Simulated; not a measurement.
## Run report: BN2H7, nudged elastic band

The run: nudged elastic band of BN2H7. Method and program: RKS B3LYP-D4/6-31G*.

One setting was made poor on purpose. It belongs to a series of runs on one base structure; here: band between the two ends.

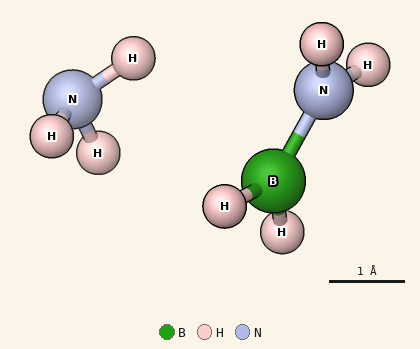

Fig. 1: The starting structure (ball-and-stick view, seen at a tilt).

### Results in brief

| quantity | value |
| --- | --- |
| outcome | converged |
| highest image above the start | 0.012 eV |
| highest image above the end | 0.708 eV |
| hardware | 1 thread of Arm Neoverse V1, 24 GiB of memory available, shared host |
| wall time | 46 s |
| peak memory | 0.11 GiB |

A deliberately poor setting: few images. Whether the highest image is a saddle point, and of what order, was not checked.

### Input file
```yaml
crystal:
  periodic: [false, false, false]
  atoms:
    - { symbol: B, position_ang: [0.065038, -0.288855, -0.289297] }
    - { symbol: H, position_ang: [-0.127225, -0.856924, 0.746172] }
    - { symbol: "N", position_ang: [1.368778, -0.196219, -0.77696] }
    - { symbol: H, position_ang: [2.169353, -0.593309, -0.303506] }
    - { symbol: H, position_ang: [1.603129, 0.2415, -1.658064] }
    - { symbol: H, position_ang: [-0.82931, 0.176586, -0.933615] }
    - { symbol: "N", position_ang: [0.067419, 2.429628, 1.37174] }
    - { symbol: H, position_ang: [0.84565, 2.041793, 0.840933] }
    - { symbol: H, position_ang: [-0.703942, 2.507312, 0.709513] }
    - { symbol: H, position_ang: [-0.205792, 1.701189, 2.030386] }
basis:
  gaussian: { orbitals: "6-31G*" }
hamiltonian:
  xc: b3lyp
  dispersion: d4
neb:
  order_check: false
  images: 2
  f_tol: 0.05
  max_iterations: 60
  climbing: false
  final_atoms:
    - { symbol: B, position_ang: [0.23037483, 0.69373242, -0.73893062] }
    - { symbol: H, position_ang: [-0.42109756, 0.09256005, 3.2080208] }
    - { symbol: "N", position_ang: [1.46097236, 0.05867872, -1.02839491] }
    - { symbol: H, position_ang: [1.52989291, -0.68467379, -1.70528427] }
    - { symbol: H, position_ang: [2.33645303, 0.26560309, -0.56837904] }
    - { symbol: H, position_ang: [-0.74907246, 0.3482658, -1.33873513] }
    - { symbol: "N", position_ang: [0.10131867, 1.72146892, 0.23016307] }
    - { symbol: H, position_ang: [0.8696181, 2.10950443, 0.75973458] }
    - { symbol: H, position_ang: [-0.77536416, 2.18967, 0.39731593] }
    - { symbol: H, position_ang: [-0.32999773, 0.36789138, 2.52179159] }
  initial_path:
    images:
      - { positions_ang: [[0.065038, -0.288855, -0.289297], [-0.127225, -0.856924, 0.746172], [1.368778, -0.196219, -0.77696], [2.169353, -0.593309, -0.303506], [1.603129, 0.2415, -1.658064], [-0.82931, 0.176586, -0.933615], [0.067419, 2.429628, 1.37174], [0.84565, 2.041793, 0.840933], [-0.703942, 2.507312, 0.709513], [-0.205792, 1.701189, 2.030386]] }
      - { positions_ang: [[0.02497467, -0.09412361, -0.11226197], [-0.06833004, -0.30029087, 1.25900752], [1.36876226, -0.05541837, -0.76574511], [1.95119056, -0.79710436, -0.77688155], [1.75311663, 0.70516295, -1.22622322], [-0.94857466, 0.06800485, -0.74303286], [0.07022873, 1.97460716, 0.85080592], [0.57377421, 1.98232128, 1.32274421], [-0.40548677, 2.52961431, 0.2158166], [-0.0665576, 1.14992765, 1.71307246]] }
      - { positions_ang: [[0.08008695, 0.23340553, -0.26213984], [-0.16628756, 0.01620382, 2.07962378], [1.39949372, 0.02954753, -0.84955675], [1.7380372, -0.82755929, -1.24414097], [1.99755797, 0.71319731, -0.8629949], [-0.92182881, 0.12523145, -0.8780729], [0.08152862, 1.73855413, 0.47028028], [0.58176358, 2.00489175, 1.29567807], [-0.42929415, 2.42373365, 0.11175091], [-0.10795951, 0.70549511, 1.87687432]] }
      - { positions_ang: [[0.23037483, 0.69373242, -0.73893062], [-0.42109756, 0.09256005, 3.2080208], [1.46097236, 0.05867872, -1.02839491], [1.52989291, -0.68467379, -1.70528427], [2.33645303, 0.26560309, -0.56837904], [-0.74907246, 0.3482658, -1.33873513], [0.10131867, 1.72146892, 0.23016307], [0.8696181, 2.10950443, 0.75973458], [-0.77536416, 2.18967, 0.39731593], [-0.32999773, 0.36789138, 2.52179159]] }
```

Command:
```bash
dft run input.yaml --threads 1 --pin off --max-ram 2048MiB --backend cpu --events-out ev --progress --plain --runs-dir out
```

### Output
```
Engine: dft, aarch64-unknown-linux-gnu
Functional definition: B3LYP
  parameter a0 = 0.2
  parameter ax = 0.72
  parameter ac = 0.81
  exchange = (1 - a0 - ax)*slater_x + ax*b88_x + a0*exact_x
  correlation = (1 - ac)*vwn_rpa_c + ac*lyp_c
721 factors; integrals over basis functions are off by at most 3.6e-4 eV
mean field evaluation 1: about -3762.1200 eV, gradient 6.8e1 eV
mean field evaluation 2: about -3753.0627 eV, gradient 9.2e1 eV
mean field evaluation 4: about -3771.2157 eV, gradient 3.5e0 eV
mean field evaluation 8: about -3771.2418 eV, gradient 1.3e-2 eV
mean field -3771.24176422 eV, -138.5905785957 hartree, gradient 2.0e-5 eV, S^2 0.000000; 0 other end points of the search recorded, 0 dependent functions left out
the calculation of the forces begins
reference -3771.24197508 eV, -138.5905863445 hartree; 13, 13 occupied and 46, 46 virtual orbitals, 721 factors
722 factors; integrals over basis functions are off by at most 9.0e-4 eV
mean field evaluation 16: about -3771.8657 eV, gradient 5.0e0 eV
mean field -3771.92276497 eV, -138.6156049117 hartree, gradient 4.0e-5 eV, S^2 0.000000; 0 other end points of the search recorded, 0 dependent functions left out
[... from here on the field's lines of each further geometry are left out, up to the last ...]
NEB iter   1: max|band force component| = 3.754e1 eV/Å  barrier→ = 9.6087 eV  barrier← = 10.3048 eV  Δτ_max = 0.1989 Å  (90 SCF iters)
NEB iter   2: max|band force component| = 7.256e0 eV/Å  barrier→ = 3.5723 eV  barrier← = 4.2684 eV  Δτ_max = 0.2000 Å  (54 SCF iters)
NEB iter   3: max|band force component| = 6.506e0 eV/Å  barrier→ = 1.7654 eV  barrier← = 2.4615 eV  Δτ_max = 0.2000 Å  (54 SCF iters)
NEB iter   4: max|band force component| = 1.535e0 eV/Å  barrier→ = 0.6272 eV  barrier← = 1.3232 eV  Δτ_max = 0.1983 Å  (51 SCF iters)
NEB iter   5: max|band force component| = 6.940e-1 eV/Å  barrier→ = 0.3791 eV  barrier← = 1.0751 eV  Δτ_max = 0.1978 Å  (52 SCF iters)
NEB iter   6: max|band force component| = 4.584e-1 eV/Å  barrier→ = 0.1581 eV  barrier← = 0.8542 eV  Δτ_max = 0.1783 Å  (49 SCF iters)
NEB iter   7: max|band force component| = 6.774e-1 eV/Å  barrier→ = 0.0567 eV  barrier← = 0.7527 eV  Δτ_max = 0.0894 Å  (50 SCF iters)
NEB iter   8: max|band force component| = 2.896e-1 eV/Å  barrier→ = 0.0234 eV  barrier← = 0.7194 eV  Δτ_max = 0.0349 Å  (45 SCF iters)
NEB iter   9: max|band force component| = 2.871e-1 eV/Å  barrier→ = 0.0153 eV  barrier← = 0.7113 eV  Δτ_max = 0.0358 Å  (47 SCF iters)
NEB iter  10: max|band force component| = 1.353e-1 eV/Å  barrier→ = 0.0124 eV  barrier← = 0.7084 eV  Δτ_max = 0.0167 Å  (46 SCF iters)
the calculation of the forces begins
reference -3771.20243276 eV, -138.5891331912 hartree; 13, 13 occupied and 46, 46 virtual orbitals, 721 factors
722 factors; integrals over basis functions are off by at most 5.6e-4 eV
mean field evaluation 192: about -3762.7461 eV, gradient 6.4e1 eV
mean field -3771.18916571 eV, -138.5886456359 hartree, gradient 1.4e-5 eV, S^2 0.000000; 1 other end points of the search recorded, 0 dependent functions left out
the calculation of the forces begins
reference -3771.18936065 eV, -138.5886527998 hartree; 13, 13 occupied and 46, 46 virtual orbitals, 722 factors
NEB iter  11: max|band force component| = 4.268e-2 eV/Å  barrier→ = 0.0119 eV  barrier← = 0.7079 eV  Δτ_max = 0.0000 Å  (88 SCF iters)
```

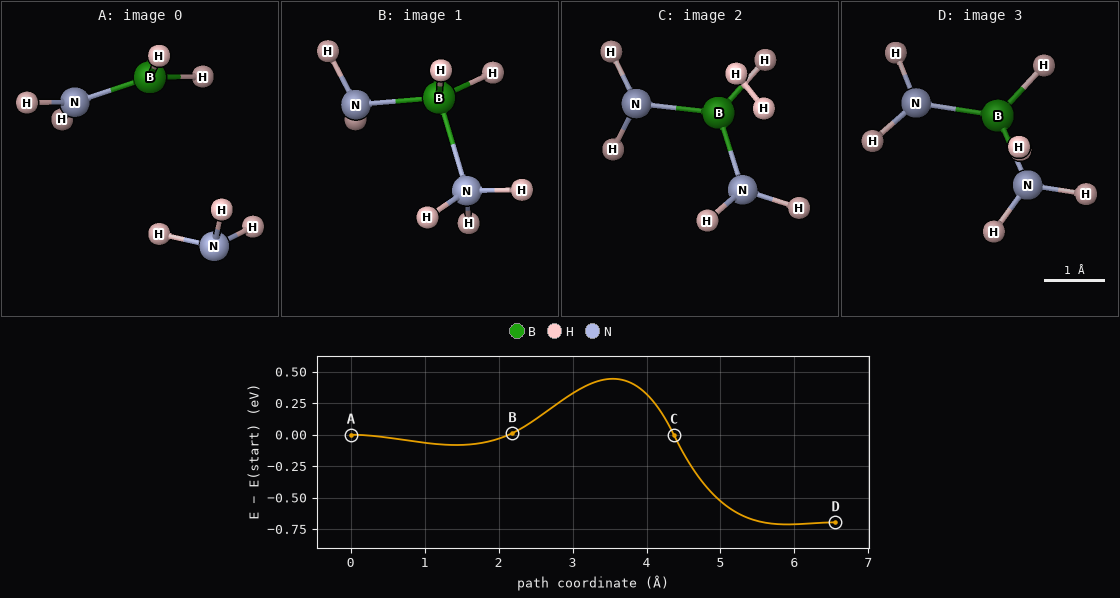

Fig. 2: Images of the last band (counted from 0; ball-and-stick, seen at a tilt) above the energy along the path; the line is a cubic interpolation that uses the forces. The highest image is number 1, 0.012 eV above the start and 0.708 eV above the end; the end lies 0.696 eV below the start. The path is 6.55 Å long. The band converged in 11 iterations.

```
Total energy: -3771.38296940 eV, -138.5957677902 hartree
Atom 0 at     0.180563     0.130993     0.146866 Å, force    -0.005315    -0.123698     0.009799 eV/Å
Atom 1 at     0.209177    -0.597529     1.125341 Å, force     0.038426    -0.093800    -0.168996 eV/Å
Atom 2 at     1.503128     0.201304    -0.582922 Å, force    -0.008589    -0.038992    -0.028675 eV/Å
Atom 3 at     1.817070    -0.735584    -0.830759 Å, force     0.108666     0.052145     0.133915 eV/Å
Atom 4 at     1.430491     0.693846    -1.473559 Å, force    -0.069602    -0.075799    -0.082889 eV/Å
Atom 5 at    -0.866087     0.029847    -0.479774 Å, force    -0.009720     0.004373    -0.074370 eV/Å
Atom 6 at     0.020571     1.627144     0.842153 Å, force    -0.064174     0.074125     0.159480 eV/Å
Atom 7 at     0.822292     1.806993     1.449375 Å, force    -0.014550     0.006271    -0.017128 eV/Å
Atom 8 at    -0.023536     2.377128     0.150576 Å, force    -0.040949     0.000973     0.037687 eV/Å
Atom 9 at    -0.840571     1.628558     1.390006 Å, force     0.065808     0.194401     0.031177 eV/Å
Dipole moment:    -0.179321     0.836690     0.229901 e Å
this run last wrote the band of iteration 11 to [file]
```

### The last band as extended XYZ (Å, eV, eV/Å)
```
10
Properties=species:S:1:pos:R:3:forces:R:3 image=0 energy=-3771.39466
B     0.0650   -0.2889   -0.2893    0.0024  -0.0146  -0.0072
H    -0.1272   -0.8569    0.7462    0.0014   0.0080   0.0028
N     1.3688   -0.1962   -0.7770   -0.0025   0.0015  -0.0011
H     2.1694   -0.5933   -0.3035   -0.0017   0.0030  -0.0005
H     1.6031    0.2415   -1.6581    0.0001  -0.0013   0.0050
H    -0.8293    0.1766   -0.9336    0.0016   0.0080   0.0032
N     0.0674    2.4296    1.3717   -0.0178  -0.0014  -0.0072
H     0.8457    2.0418    0.8409    0.0064  -0.0044  -0.0037
H    -0.7039    2.5073    0.7095    0.0080   0.0006   0.0086
H    -0.2058    1.7012    2.0304    0.0022   0.0006   0.0003
10
Properties=species:S:1:pos:R:3:forces:R:3 image=1 energy=-3771.38277
B     0.1806    0.1310    0.1469   -0.0053  -0.1237   0.0098
H     0.2092   -0.5975    1.1253    0.0384  -0.0938  -0.1690
N     1.5031    0.2013   -0.5829   -0.0086  -0.0390  -0.0287
H     1.8171   -0.7356   -0.8308    0.1087   0.0521   0.1339
H     1.4305    0.6938   -1.4736   -0.0696  -0.0758  -0.0829
H    -0.8661    0.0298   -0.4798   -0.0097   0.0044  -0.0744
N     0.0206    1.6271    0.8422   -0.0642   0.0741   0.1595
H     0.8223    1.8070    1.4494   -0.0146   0.0063  -0.0171
H    -0.0235    2.3771    0.1506   -0.0409   0.0010   0.0377
H    -0.8406    1.6286    1.3900    0.0658   0.1944   0.0312
10
Properties=species:S:1:pos:R:3:forces:R:3 image=2 energy=-3771.39527
B     0.2000    0.5680   -0.2998    0.0009   0.2798  -0.3705
H    -0.2477   -0.2193    1.8892   -0.3875   0.2465   0.5023
N     1.4787    0.0574   -0.6557   -0.0631  -0.0961  -0.0227
H     1.6279   -0.8686   -1.0218   -0.1801  -0.1218  -0.1652
H     2.0677    0.7399   -1.1063    0.4851   0.0452   0.2566
H    -0.8147   -0.0413   -0.4998    0.0187   0.0335  -0.0411
N     0.1890    1.8745    0.2775    0.1890   0.1448  -0.4033
H     0.9140    2.1319    0.9346    0.0816   0.1952  -0.3120
H    -0.6363    2.4351    0.3601   -0.3870   0.0783   0.2020
H    -0.5255    0.4851    1.8593    0.2424  -0.8055   0.3538
10
Properties=species:S:1:pos:R:3:forces:R:3 image=3 energy=-3772.09068
B     0.2304    0.6937   -0.7389    0.0019   0.0023  -0.0096
H    -0.4211    0.0926    3.2080   -0.0001   0.0016  -0.0030
N     1.4610    0.0587   -1.0284   -0.0012  -0.0076  -0.0045
H     1.5299   -0.6847   -1.7053    0.0007   0.0030   0.0022
H     2.3365    0.2656   -0.5684   -0.0006   0.0023   0.0007
H    -0.7491    0.3483   -1.3387   -0.0001  -0.0020   0.0030
N     0.1013    1.7215    0.2302    0.0016   0.0021   0.0104
H     0.8696    2.1095    0.7597    0.0000  -0.0002  -0.0015
H    -0.7754    2.1897    0.3973   -0.0007  -0.0008  -0.0015
H    -0.3300    0.3679    2.5218   -0.0016  -0.0008   0.0038
```
